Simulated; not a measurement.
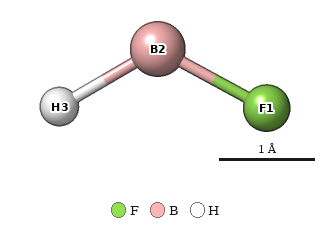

Figure 1. The structure (ball-and-stick view, seen on its broad side; atoms are numbered from 1 in the order of the input). Bond lengths as drawn: B–F 1.31 Å and B–H 1.22 Å.

Run report: BHF, single-point calculation

System: BHF, multiplicity 2.
Method: CAM-B3LYP/def2-TZVPP, UKS.

The geometry was optimised with wB97X-V/def2-SVP.

### Input
```yaml
crystal:
  periodic: [false, false, false]
  atoms:
    - {symbol: F, position_ang: [1.154798, 0.460947, -0.365186]}
    - {symbol: B, position_ang: [0.003086, -0.022389, 0.018241]}
    - {symbol: H, position_ang: [-0.062484, -0.967258, 0.785845]}
basis:
  gaussian:
    orbitals: def2-TZVPP
magnetization:
  spin_polarized: true
  initial_magnetization: 1
hamiltonian:
  xc: {name: CAM-B3LYP}
```

Run on 1 thread of Intel Xeon @ 2.50GHz (Skylake/Cascade Lake), 32 GiB of memory available, shared host.

Run as:
```bash
dft run molecule.yaml --threads 1 --pin off --max-ram 3480MiB --events-out events.jsonl --progress --plain --runs-dir runs
```

### Log
```
Functional definition: CAM-B3LYP
  name "CAM-B3LYP"
  parameter alpha = 0.19
  parameter beta = 0.46
  parameter omega = 0.33/bohr
  parameter ac = 0.81
  exchange = (1 - alpha - beta)*b88_x + beta*b88_x_sr(omega) + alpha*exact_x + beta*exact_x_lr(omega)
  correlation = (1 - ac)*vwn5_c + ac*lyp_c
384 factors; their error is unknown
99 factors; integrals over basis functions are off by at most 1.9e-5 eV
mean field evaluation 1: about -3407.5618 eV, gradient 1.9e1 eV
mean field evaluation 2: about -3406.9426 eV, gradient 2.6e1 eV
mean field evaluation 4: about -3408.6608 eV, gradient 4.2e-1 eV
mean field evaluation 8: about -3408.6703 eV, gradient 1.6e-1 eV
mean field evaluation 16: about -3408.6704 eV, gradient 2.4e-5 eV
mean field -3408.67040043 eV, -125.2663267360 hartree, gradient 2.4e-5 eV, S^2 0.751727; 0 other end points of the search recorded, 0 dependent functions left out
reference -3408.67048804 eV, -125.2663299557 hartree; 8, 7 occupied and 68, 69 virtual orbitals, 384 factors
Total energy: -3408.67048804 eV, -125.2663299557 hartree
```

### Key numbers

- outcome: converged
- total energy: −125.266330 hartree
- basis functions: 76
- ⟨S²⟩: 0.752
- SCF solution under orbital rotations: stable
- wall time: 1.3 s
- peak memory: 0.12 GiB
